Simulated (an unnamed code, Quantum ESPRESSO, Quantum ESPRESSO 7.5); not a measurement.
# Gate doping of 1T-SnSTe, 1 layer

Wanted: induced charge and band edges of 1T-SnSTe, 1 layer beside a charged plate.

Program: Quantum ESPRESSO 7.5. Level of theory: plane-wave DFT, PBE, GBRV ultrasoft pseudopotentials (geometry by the unnamed code with PAW datasets; geometry under PBE). Results are calculated unless marked as measured.

## Step 1: The starting structure

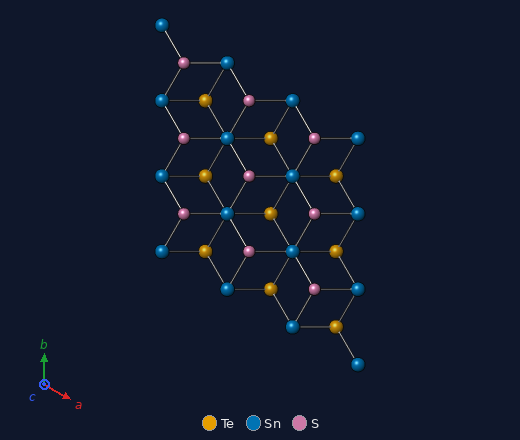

The starting structure, seen from above (tellurium orange, tin blue, sulfur pink). 3×3×1 cells are drawn. Some periodic images of atoms are drawn too.

The cell holds 3 atoms: 1 Te, 1 Sn and 1 S. Its edges and angles: a = 3.742 Å, b = 3.742 Å, c = 24.431 Å, α = 90.0°, β = 90.0°, γ = 120.0°. It derives from SnSTe. Vacuum lies along c.

This sheet is a model structure: its symmetry is held, and its stability is not tested here.

## Step 2: Relaxation with the unnamed code

The geometry comes first, from a plane-wave PAW code, so that the later runs on this slab share one structure.

File input.yaml:

```yaml
crystal:
  lattice:
    - [3.7422765, 0.0, 0.0]
    - [-1.87113825, 3.240906517, 0.0]
    - [0.0, 0.0, 24.4305228475]
  atoms:
    - { symbol: Te, position: [0.6666666667, 0.3333333333, 0.45025643] }
    - { symbol: Sn, position: [0.0, 0.0, 0.513132516] }
    - { symbol: S, position: [0.3333333333, 0.6666666667, 0.54974357] }
kpoints:
  mp_grid: { grid: [12, 12, 1] }
hamiltonian:
  xc: pbe
scf:
  occupations: { method: fermi_dirac, width: 0.05 }
  convergence: { dr2_threshold: 1.0e-08 }
efield:
  axis: 3
  dipole_correction: true
  ramp_position: 0.97
  ramp_width: 0.04
relax:
  f_tol: 0.01
  cell: { fix: [c, alpha, beta] }
output:
  write_potential: true
  write_density: true
  volumetric_format: npy
```

Run with:

```console
$ dft run input.yaml --threads 4 --pin off --max-ram 8192MiB --backend cpu --events-out ev --progress --plain --runs-dir out
```

Numbers of over 12 decimals in the logs are rounded to 6 here.

Output:

```text
Warning: relax.cell: scf.convergence.dr2_threshold = 1e-8 eV is looser than the 3e-10 eV advised for a relaxation that steers and ends on the stress (1e-10 eV for each atom of the cell: 3). What an SCF threshold leaves in a stress goes as its square root, and in the free energy as the threshold itself, and one threshold admits the most on a small cell: [figures from the program's tests cut] Set scf.convergence.dr2_threshold to 3e-10 eV or tighter. The threshold is an SCF's pass mark: one that does not reach it within its budget of iterations ends unconverged, or closes short of it on a stop that the run arms, and scf.convergence.dr2_threshold's page says what that costs each kind of run
Engine: dft, aarch64-unknown-linux-gnu
Pseudopotentials: kind: paw
Pseudopotential: Te, paw, valence charge 16, recommended cutoff 420 eV (normal), Te.paw
Pseudopotential: Sn, paw, valence charge 14, recommended cutoff 420 eV (normal), Sn.paw
Pseudopotential: S, paw, valence charge 6, recommended cutoff 420 eV (normal), S.paw
Functional definition: PBE
  parameter kappa = 0.804
  parameter beta = 0.066725
  exchange = pbe_x(kappa = kappa, mu = beta*pi^2/3)
  correlation = pbe_c(beta = beta)
Crystal: 3 atoms, lattice volume = 296.302 Å³
Basis set: ecut = 420 eV, 5805 PW (Γ), exchange–correlation on 54×54×360 points (8 copies of the dense FFT grid, shifted against one another)
Bands: 22, of which v1, the nominal top of the filled ones, is band 18 counted from 1 (17 counted from 0)
Symmetry: 6 space group operations
Space group: P3m1 (ITA 156), of the structure as read, at distance tolerance 6.7e-5 Å
k-points: 19 of 144 (time reversal used)
Non-local potential: Te, projectors of the file, l = 0: 2, l = 1: 2, l = 2: 2, l = 3: 2
Non-local potential: Sn, projectors of the file, l = 0: 2, l = 1: 2, l = 2: 2, l = 3: 2
Non-local potential: S, projectors of the file, l = 0: 2, l = 1: 2, l = 2: 2
PAW form: soft (Blöchl's): semilocal exchange-correlation on the pseudo side does not see the compensation charge
PAW one-centre angular grid: Te, 590 points (default); XC on 64 Gauss nodes
PAW one-centre angular grid: Sn, 590 points (default); XC on 64 Gauss nodes
PAW one-centre angular grid: S, 110 points (default); XC on 64 Gauss nodes
Initial density: superposition of atomic densities (neutral atoms: chi_scale 0, normalization atom), corrected by the library's trained network
Initial wavefunctions: pseudopotential atomic-orbital guess
Functional: x = pbe(κ = 0.804, μ = 0.219515), c = pbe(β = 0.066725)
SCF iter   1: F=—  HF=-13903.937538 eV  |F-HF|=—  |Δ(HF+E_count)|=         —  Δρ=2.20e-3  dr2=3.48e-2  ethr=1.77e-3  p=0.023 e·Å  D=1.38e-2 V/Å  ΔV_dip=-0.34 eV  dr2_dipole=2.18e-3  V_vac-E_F(+/−)=4.80/5.14 eV  ⟨swp⟩=11.6  Hψ=3001  notcnv=0
efield: sawtooth ramp at fractional position 0.9700 (set: `efield.ramp_position`, or a place that a band, a saddle search or an elastic batch's reference lends), width 0.0400; the density the first Hamiltonian is built on has a dipole p = 0.023 e·Å; the dipole correction subtracts the counter field D = 1.38e-2 V/Å, which shifts the + side's vacuum level by -0.34 eV against the − side's; the planar-averaged density in the ramp window peaks in size at 2.7e-6 e/Å³
preconditioner: auto → none  [insulator: Δε(μ)=0.678 eV  Ē_g=10.085 eV  σ=0.050 eV  W_gap=1.00  n_scr=14 (ndim 8)  ℏωp=8.6 eV  f_vac=0.739  D(μ)=0.00/eV (n_scr^D=0)  ε∞_Penn≈1.7]
SCF iter   2: F=—  HF=-13903.958623 eV  |F-HF|=—  |Δ(HF+E_count)|=   2.11e-2  Δρ=2.30e-3  dr2=2.02e-1  ethr=9.66e-5  p=0.065 e·Å  D=3.96e-2 V/Å  ΔV_dip=-0.97 eV  dr2_dipole=4.37e-2  V_vac-E_F(+/−)=4.41/5.37 eV  ⟨swp⟩=4.3  Hψ=1093  notcnv=0
SCF iter   3: F=—  HF=-13903.932664 eV  |F-HF|=—  |Δ(HF+E_count)|=   2.60e-2  Δρ=9.50e-4  dr2=1.63e-2  ethr=9.66e-5  p=0.007 e·Å  D=4.41e-3 V/Å  ΔV_dip=-0.11 eV  dr2_dipole=2.33e-3  V_vac-E_F(+/−)=4.87/4.98 eV  ⟨swp⟩=5.1  Hψ=1155  notcnv=0
SCF iter   4: F=—  HF=-13903.930869 eV  |F-HF|=—  |Δ(HF+E_count)|=   1.80e-3  Δρ=3.49e-4  dr2=7.53e-4  ethr=4.52e-5  p=0.012 e·Å  D=7.27e-3 V/Å  ΔV_dip=-0.18 eV  dr2_dipole=6.35e-5  V_vac-E_F(+/−)=4.87/5.04 eV  ⟨swp⟩=2.3  Hψ=574  notcnv=0
SCF iter   5: F=—  HF=-13903.931120 eV  |F-HF|=—  |Δ(HF+E_count)|=   2.51e-4  Δρ=8.60e-5  dr2=4.25e-5  ethr=2.09e-6  p=0.011 e·Å  D=6.63e-3 V/Å  ΔV_dip=-0.16 eV  dr2_dipole=1.26e-9  V_vac-E_F(+/−)=4.87/5.04 eV  ⟨swp⟩=3.1  Hψ=683  notcnv=0
SCF iter   6: F=—  HF=-13903.931160 eV  |F-HF|=—  |Δ(HF+E_count)|=   4.02e-5  Δρ=3.06e-5  dr2=3.65e-6  ethr=1.18e-7  p=0.010 e·Å  D=6.32e-3 V/Å  ΔV_dip=-0.15 eV  dr2_dipole=1.46e-7  V_vac-E_F(+/−)=4.89/5.04 eV  ⟨swp⟩=3.1  Hψ=783  notcnv=0  defer=1
SCF iter   7: F=—  HF=-13903.931117 eV  |F-HF|=—  |Δ(HF+E_count)|=   4.32e-5  Δρ=8.32e-6  dr2=2.99e-7  ethr=1.01e-8  p=0.010 e·Å  D=6.25e-3 V/Å  ΔV_dip=-0.15 eV  dr2_dipole=8.70e-9  V_vac-E_F(+/−)=4.89/5.04 eV  ⟨swp⟩=2.4  Hψ=791  notcnv=0
SCF iter   8: F=—  HF=-13903.931117 eV  |F-HF|=—  |Δ(HF+E_count)|=   2.04e-7  Δρ=2.62e-6  dr2=3.35e-8  ethr=8.32e-10  p=0.010 e·Å  D=6.23e-3 V/Å  ΔV_dip=-0.15 eV  dr2_dipole=1.71e-9  V_vac-E_F(+/−)=4.89/5.04 eV  ⟨swp⟩=2.1  Hψ=658  notcnv=0
SCF iter   9: F=-13903.931117 eV  HF=-13903.931117 eV  |F-HF|=2.30e-9  |Δ(HF+E_count)|=   2.01e-8  Δρ=7.36e-7  dr2=1.40e-9  ethr=2.78e-11  p=0.010 e·Å  D=6.23e-3 V/Å  ΔV_dip=-0.15 eV  dr2_dipole=3.12e-11  V_vac-E_F(+/−)=4.89/5.04 eV  ⟨swp⟩=10.7  Hψ=3024  notcnv=0
SCF 1 converged in 9 iterations: F = -13903.931117 eV  dr2 = 1.40e-9
  greatest PAW one-centre occupation: 0.998 electrons in one spin orbital (limit 2), on the Te atom at site 0 (counted from 0), in its partial waves of l = 2
relax step   1: F+E_penalty+E_count = -13903.93111737 eV  Δ(F+E_penalty+E_count) = +0.000e0 eV  max|allowed force component| = 5.660e0 eV/Å  Δτ_max = 0.0000 Å  P = +8.206 GPa  Ω = 296.302 Å³  fix = [c, alpha, beta]  reactions: c +6.826 GPa  (9 SCF iters, accepted)
Crystal: 3 atoms, lattice volume = 303.976 Å³
Basis set: ecut = 420 eV, 5937 PW (Γ), exchange–correlation on 54×54×360 points (8 copies of the dense FFT grid, shifted against one another)
Initial density: handed on by an earlier stage of this run
Initial wavefunctions: those handed on with the density
iter 1 solved again at ethr=3.28e-4 eV; its pass at ethr=3.10e-3 eV (dr2=1.18e-1 eV) is discarded
SCF iter   1: F=—  HF=-13905.775543 eV  |F-HF|=—  |Δ(HF+E_count)|=         —  Δρ=5.13e-3  dr2=1.15e-1  ethr=3.28e-4  p=0.010 e·Å  D=6.23e-3 V/Å  ΔV_dip=-0.15 eV  dr2_dipole=1.68e-4  V_vac-E_F(+/−)=4.75/4.90 eV  ⟨swp⟩=1.9  Hψ=2997  notcnv=0
[...]
relax step   5: F+E_penalty+E_count = -13906.65654814 eV  Δ(F+E_penalty+E_count) = -3.012e-2 eV  max|allowed force component| = 1.476e-1 eV/Å  Δτ_max = 0.1039 Å  P = +0.390 GPa  Ω = 310.518 Å³  energy of the carried Pulay correction = -1.545e-3 eV  fix = [c, alpha, beta]  reactions: c +0.108 GPa  (8 SCF iters, accepted)
[...]
relax step   6: F+E_penalty+E_count = -13906.67161168 eV  Δ(F+E_penalty+E_count) = -1.506e-2 eV  max|allowed force component| = 6.806e-2 eV/Å  Δτ_max = 0.0210 Å  P = +0.069 GPa  Ω = 319.563 Å³  energy of the carried Pulay correction = -2.492e-3 eV  fix = [c, alpha, beta]  reactions: c +0.047 GPa  (6 SCF iters, accepted)
[...]
relax step   7: F+E_penalty+E_count = -13906.67202551 eV  Δ(F+E_penalty+E_count) = -4.138e-4 eV  max|allowed force component| = 2.710e-2 eV/Å  Δτ_max = 0.0047 Å  P = +0.022 GPa  Ω = 321.043 Å³  energy of the carried Pulay correction = -2.644e-3 eV  fix = [c, alpha, beta]  reactions: c +0.031 GPa  (6 SCF iters, accepted)
[...]
relax step   8: F+E_penalty+E_count = -13906.67205860 eV  Δ(F+E_penalty+E_count) = -3.309e-5 eV  max|allowed force component| = 4.508e-3 eV/Å  Δτ_max = 0.0023 Å  P = +0.002 GPa  Ω = 321.218 Å³  energy of the carried Pulay correction = -2.662e-3 eV  fix = [c, alpha, beta]  reactions: c +0.006 GPa  (5 SCF iters, accepted)
Initial wavefunctions: pseudopotential atomic-orbital guess (no wavefunctions were taken with the density)
iter 1 solved again at ethr=2.64e-6 eV; its pass at ethr=3.10e-3 eV (dr2=9.52e-4 eV) is discarded
SCF iter   1: F=—  HF=-13906.671121 eV  |F-HF|=—  |Δ(HF+E_count)|=         —  Δρ=1.28e-4  dr2=1.94e-6  ethr=2.64e-6  p=-0.051 e·Å  D=-2.88e-2 V/Å  ΔV_dip=0.70 eV  dr2_dipole=3.41e-9  V_vac-E_F(+/−)=5.57/4.87 eV  ⟨swp⟩=3.1  Hψ=3615  notcnv=0
efield: sawtooth ramp at fractional position 0.9700 (set: `efield.ramp_position`, or a place that a band, a saddle search or an elastic batch's reference lends), width 0.0400; the density the first Hamiltonian is built on has a dipole p = -0.051 e·Å; the dipole correction subtracts the counter field D = -2.88e-2 V/Å, which shifts the + side's vacuum level by +0.70 eV against the − side's; the planar-averaged density in the ramp window peaks in size at 2.3e-6 e/Å³
eigensolver tolerance schedule: the retry pair's looser diagonalisation over-reported the residual by 490.11 of it (diagonalisation noise at 0.72 of the residual, at the tolerance the schedule requests for it); recorded, not acted on — ethr = c·dr2/N_el stays at c = 1.0e-1
preconditioner: auto → LDOS  [insulator: Δε(μ)=0.174 eV  Ē_g=8.578 eV  σ=0.050 eV  W_gap=0.69  n_scr=32 (ndim 8)  ℏωp=8.3 eV  f_vac=0.709  D(μ)=1.04/eV (n_scr^D=4)  ε∞_Penn≈1.9  β→1.0]
SCF iter   2: F=—  HF=-13906.673575 eV  |F-HF|=—  |Δ(HF+E_count)|=   2.45e-3  Δρ=1.93e-5  dr2=8.46e-7  ethr=5.39e-9  p=-0.051 e·Å  D=-2.88e-2 V/Å  ΔV_dip=0.70 eV  dr2_dipole=5.09e-9  V_vac-E_F(+/−)=5.57/4.87 eV  ⟨swp⟩=3.0  Hψ=1024  notcnv=0
SCF iter   3: F=—  HF=-13906.673562 eV  |F-HF|=—  |Δ(HF+E_count)|=   1.36e-5  Δρ=5.88e-6  dr2=5.69e-8  ethr=2.35e-9  p=-0.051 e·Å  D=-2.88e-2 V/Å  ΔV_dip=0.70 eV  dr2_dipole=1.76e-13  V_vac-E_F(+/−)=5.57/4.87 eV  ⟨swp⟩=2.0  Hψ=762  notcnv=0
SCF iter   4: F=-13906.673575 eV  HF=-13906.673574 eV  |F-HF|=1.04e-6  |Δ(HF+E_count)|=   1.20e-5  Δρ=1.09e-6  dr2=2.30e-9  ethr=2.78e-11  p=-0.051 e·Å  D=-2.88e-2 V/Å  ΔV_dip=0.70 eV  dr2_dipole=1.52e-11  V_vac-E_F(+/−)=5.57/4.87 eV  ⟨swp⟩=13.5  Hψ=3218  notcnv=0
SCF 9 converged in 4 iterations: F = -13906.673575 eV  dr2 = 2.30e-9
relax step   9: F+E_penalty+E_count = -13906.67357475 eV  Δ(F+E_penalty+E_count) = -1.516e-3 eV  max|allowed force component| = 4.647e-3 eV/Å  Δτ_max = 0.0000 Å  P = -0.006 GPa  Ω = 321.218 Å³  fix = [c, alpha, beta]  reactions: c -0.003 GPa  stress off target by 7.67e-3 GPa on what of the cell is left free  SCF on the basis re-selected at this cell (its energy is not comparable with the rows above)  (4 SCF iters)
basis re-selected at this cell: Δ(F+E_penalty+E_count) = -1.516e-3 eV, ΔP = -0.008 GPa vs the last step (what re-selecting the basis moved, of the pressure what is left beyond the Pulay correction that the steps carried, after the strain that the cell walked since its last selection, with what the two solves' SCF thresholds leave and, on support functions, any second-order correction that the steps lacked; it is no m [...]
WARN: The input density's exchange-correlation potential varies sharply where the density is thin. Do not read a vacuum level from v_tot or v_xc, or from such a field of the output density. On a cell that repeats whose density bears no net charge and no dipole along the vacuum's axis use v_es (v_loc + v_h of the components); under efield.dipole_correction with no amplitude use v_es + v_field, which holds any external [...]
SCF converged after 4 iterations
Free energy (F): -13906.673575 eV
Harris-Foulkes:  -13906.673574 eV  (|F-HF|=1.04e-6)
Internal energy: -13906.664366 eV  (E = F + TS)
E sigma→0 (E₀):  -13906.668970 eV
Entropy (-TS):   -0.009209 eV (-3.070 meV/atom)
Fermi energy:    -1.768837 eV
Dipole field:    D = -0.028805 V/Å  (p = -0.051134 e·Å, saw-weighted, corrected)
Work function:   Φ+ = 5.5727 eV   Φ− = 4.8690 eV
Levels:          The Fermi level and band energies are counted from a zero that moves with the ramp; work functions are not
--- Per-component energies (eV) ---
  E_band       = -731.256165
  E_kinetic    = 472.182875
  E_local      = -26003.605569  (includes V_loc(G=0)·N_el)
  E_nonlocal   = -312.758140
  E_hartree    = 13071.951909
  E_xc         = -601.559639
  E_vxc        = -284.714686  (∫ρ·V_xc dr)
  E_paw        = -9402.790409  (= ΣΔE_a)
  E_vpaw       = -746.168944  (= ΣTr[D̂ρ^β])
  E_aug_tail   = -0.000193  (compensation charges beyond the density's cutoff)
  E_efield     = 0.000736  (sawtooth field / dipole correction)
  E_vefield    = -0.098121  (∫n·V_field dr)
  E_ewald      = 8869.914064
  E_smearing   = -0.009209  (= −TS)
  E_closure    = 0.000000  (closes the sum)
  Σ components = -13906.673575   (vs F -13906.673575, Δ=0.00e0)
--- Forces (eV/Å), atoms counted from 1 ---
  atom   1  Te     0.00000000     0.00000000    -0.00012594
  atom   2  Sn    -0.00000000     0.00000000     0.00464581
  atom   3  S      0.00000000     0.00000000    -0.00452416
  max |Σ_I F_I| component: 4.29e-6 eV/Å
--- Stress (GPa, compression-positive) ---
       -0.007672       0.000000       0.000000
        0.000000      -0.007672       0.000000
        0.000000       0.000000      -0.003086
  P = ⅓ Tr σ = -0.0061 GPa (-0.061 kbar)
--- Band table (eV; the first three rows and the last of 19) ---
  k-point 0: bands = [... 14 lower, -3.6356, -3.6356, -1.5517, -1.5517, -1.3154, 1.1553, 1.8738, 1.8738]
  k-point 1: bands = [... 14 lower, -3.7344, -3.6513, -2.1727, -1.6338, -0.9571, 1.4002, 1.8642, 2.0258]
  k-point 2: bands = [... 14 lower, -3.9836, -3.6065, -3.1536, -1.8346, -0.6506, 1.2220, 2.3715, 2.4469]
  k-point 18: bands = [... 14 lower, -5.7374, -5.6320, -3.5480, -3.1176, -1.1212, 2.0601, 2.6797, 3.2291]
--- Relaxed structure (8 steps of the walk, 8 accepted, 1 SCFs on fresh bases) ---
  F+E_penalty+E_count = -13906.67357475 eV   max|allowed force component| = 4.647e-3 eV/Å   (the final SCF, on the basis selected at the relaxed cell)
  cell:  # Å, volume = 321.2178 Å³
    - [3.896441, 0, 0]
    - [-1.948220, 3.374417, 0]
    - [0, 0, 24.4305228475]
  atoms:
    - { symbol: Te, position: [0.666667, 0.333333, 0.433313] }
    - { symbol: Sn, position: [-1.117947058757351e-18, 0, 0.510819] }
    - { symbol: S, position: [0.333333, 0.666667, 0.569001] }
```

Run time: 31 s. Hardware: 4 threads of Arm Neoverse V1, shared host; peak memory 0.65 GiB.

Step by step:

| step | energy less that of the first step (eV) | largest force component (eV/Å) | pressure (GPa) | volume (Å³) |
| --- | --- | --- | --- | --- |
| 1 | 0.0000 | 5.6601 | 8.21 | 296.30 |
| 2 | -1.8211 | 3.6461 | 3.88 | 303.98 |
| 3 | -2.5812 | 1.2196 | 1.68 | 305.40 |
| 4 | -2.6953 | 0.4573 | -0.12 | 309.02 |
| 5 | -2.7254 | 0.1476 | 0.39 | 310.52 |
| 6 | -2.7405 | 0.0681 | 0.07 | 319.56 |
| 7 | -2.7409 | 0.0271 | 0.02 | 321.04 |
| 8 | -2.7409 | 0.0045 | 0.00 | 321.22 |
| 9* | -2.7425 | 0.0046 | -0.01 | 321.22 |

Relaxation steps marked * repeat the geometry before them on a plane-wave basis chosen anew for their cell, so energy and pressure can jump there.

Forces are held to the 6 operations that the run works with; a distortion that breaks them can't arise in this run.

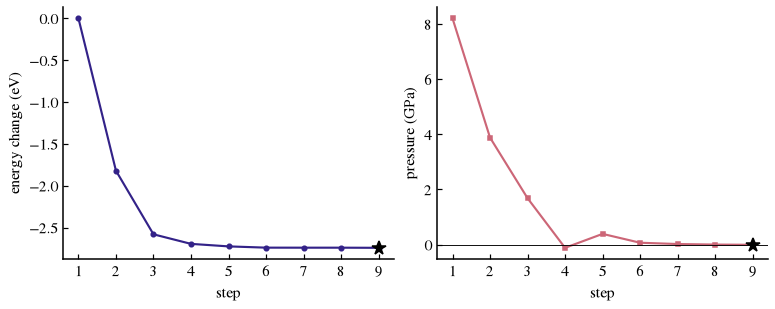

Energy and pressure along the relaxation. Stars mark steps on a basis chosen anew.

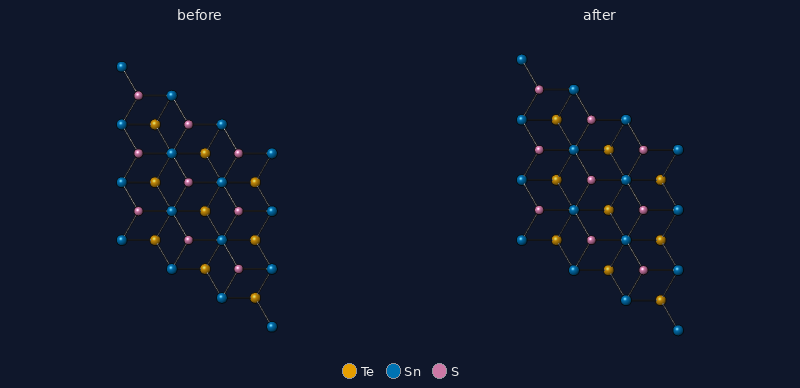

The structure before and after the relaxation, drawn at the same scale.

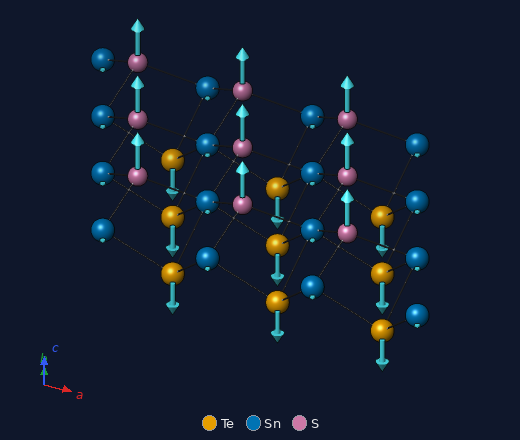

Displacements in the relaxation, exaggerated, measured against the changing cell; the longest in the cell stands for 0.47 Å. 3×3×1 cells are drawn. Some periodic images of atoms are drawn too.

```csv
cell as run,before,after,change
a (Å),3.742,3.896,+4.1 %
b (Å),3.742,3.896,+4.1 %
```

The atoms that moved most (Å, along periodic axes as changes of fractional coordinates times the final cell, across vacuum about the mean position):

| atom | dx | dy | dz | length |
| --- | --- | --- | --- | --- |
| S3 | 0.000 | 0.000 | 0.470 | 0.470 |
| Te1 | 0.000 | 0.000 | -0.414 | 0.414 |
| Sn2 | 0.000 | 0.000 | -0.057 | 0.057 |

Final coordinates:

```
Te Sn S
1.0
     3.89644    0.00000    0.00000
    -1.94822    3.37442    0.00000
     0.00000    0.00000   24.43052
Te Sn S
1 1 1
Direct
  0.66667 0.33333 0.43331
  0.00000 0.00000 0.51082
  0.33333 0.66667 0.56900
```

Numbers from this step:

* free energy: -13906.6736 eV
* energy at zero smearing: -13906.6690 eV
* smearing term TS: 0.009209 eV
* Fermi energy: -1.769 eV
* symmetry operations: 6
* work function of the upper face: 5.573 eV
* work function of the lower face: 4.869 eV
* dipole along the normal: -0.05113 e·Å

[end of part 1 of 7]

[Logs are printed without paths, hosts, clocks, repeated set-up lines and the standing remarks that a program may print on its own settings, such as how far it seeks lower states.]

[Hosts, paths, dates, database ids (printed as entryN), source tags and the programs' standing remarks are cut or masked in the printed files.]

[Maps of the electrostatic potential energy from the unnamed code leave out the sawtooth potential of an applied field or a dipole correction, so their vacuum need not be flat; planar profiles and work functions include it.]
